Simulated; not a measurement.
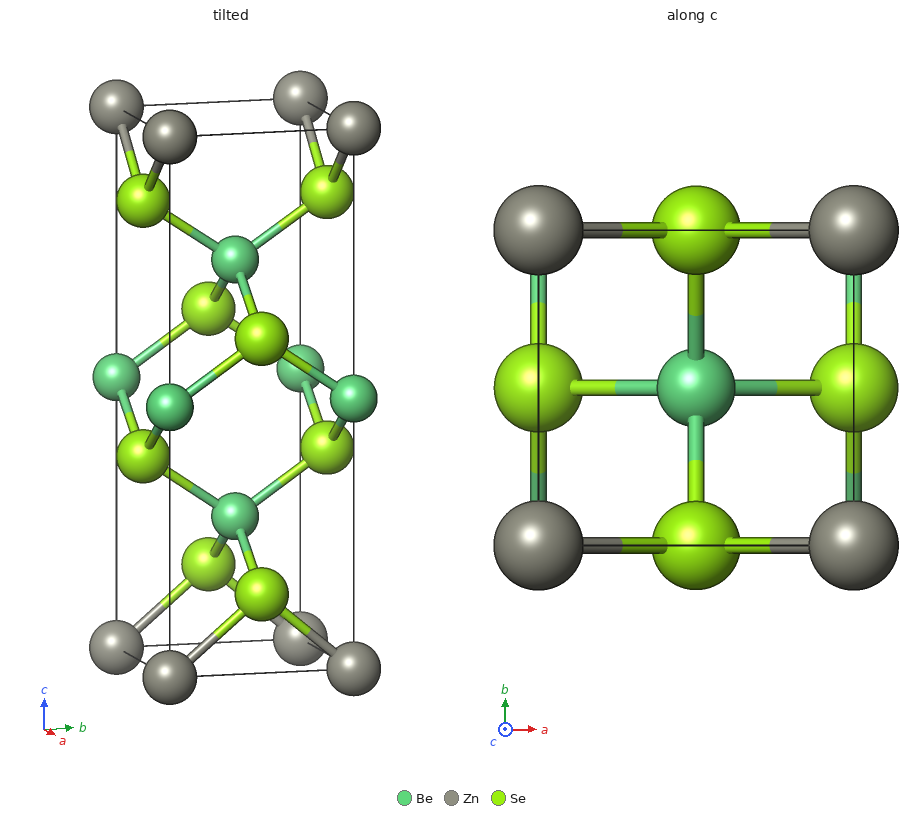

The image is a ball-and-stick drawing of a crystal, viewed slightly off an axis and along the c axis. The edges of the conventional unit cell are marked.

Be3ZnSe4, space group P-4m2 (No. 115), a = 3.746 Å, b = 3.746 Å, c = 10.720 Å, α = 90.00°, β = 90.00°, γ = 90.00°. The structure comes from a structure type filled with these elements by a generator (whether the compound takes this form wasn't checked). Earlier steps of the study may have refined or changed the cell and positions. It went into a calculation with the program.

This one geometry was computed with an electronic-structure code (DFT, plane waves, PAW) at three levels of theory: LDA, PBE and r2SCAN.

Which level gives the highest pressure at this volume, and what does that say about its equilibrium volume?

Highest: PBE (0.0 GPa), which points to the largest equilibrium volume. Lowest, with the smallest volume: LDA (-4.6 GPa). Levels within 0.5 GPa of each other can't be told apart.

How does the band gap change with the level of theory?

LDA: a gap of 2.46 eV, direct; PBE: a gap of 2.61 eV, direct; r2SCAN: a gap of 3.07 eV, direct.

Collect the results in a table.

| level | cutoff (eV) | k-mesh of the run's cell | gap (eV) | pressure (GPa) |
| --- | --- | --- | --- | --- |
| LDA | 420 | 6×6×2 | 2.46 | -4.6 |
| PBE | 420 | 6×6×2 | 2.61 | 0.0 |
| r2SCAN | 500 | 6×6×2 | 3.07 | -1.2 |

Gaps are taken on the k-mesh, the band path or extra points of each run.

Wall-clock times with 8 atoms in the input: PBE single point, 1.7 min; LDA single point, 1.7 min; r2SCAN single point, 2.2 min. They ran on one thread of Intel Xeon 6975P-C (Granite Rapids). Launch command: `dft run input.yaml --threads 1 --pin off --max-ram 2560MiB --backend cpu --events-out ev --progress --plain --runs-dir out`. Each time covers all that its run computed. The hosts were shared, and the program was a development build.
